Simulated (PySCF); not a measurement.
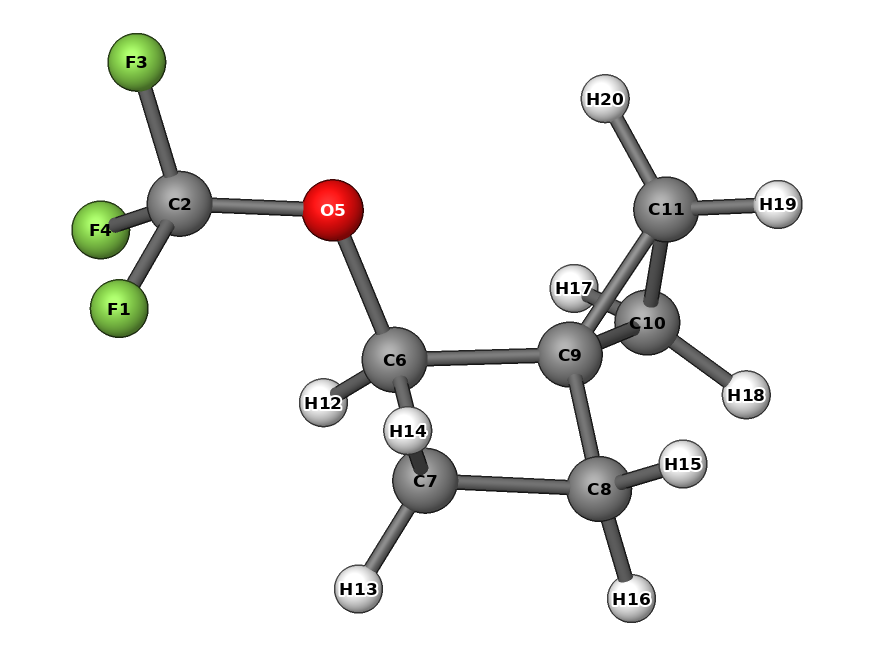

The questions are on isotropic NMR shieldings of the F atoms. Computed geometry: GFN2-xTB optimisation. No frequency run is at hand to confirm it as a minimum. Method: GIAO PBE0/pcSseg-1 NMR shielding, non-relativistic, gas phase (PySCF 2.14.0).

List the isotropic NMR shieldings of the F atoms.

```json
{"atom": "F1", "σ (ppm)": "241.0"}
{"atom": "F3", "σ (ppm)": "244.3"}
{"atom": "F4", "σ (ppm)": "249.1"}
```

Cost: the PBE0/pcSseg-1 NMR shielding run behind this (20 atoms in its input) needed 40 s (wall time) on one thread (processor not recorded).
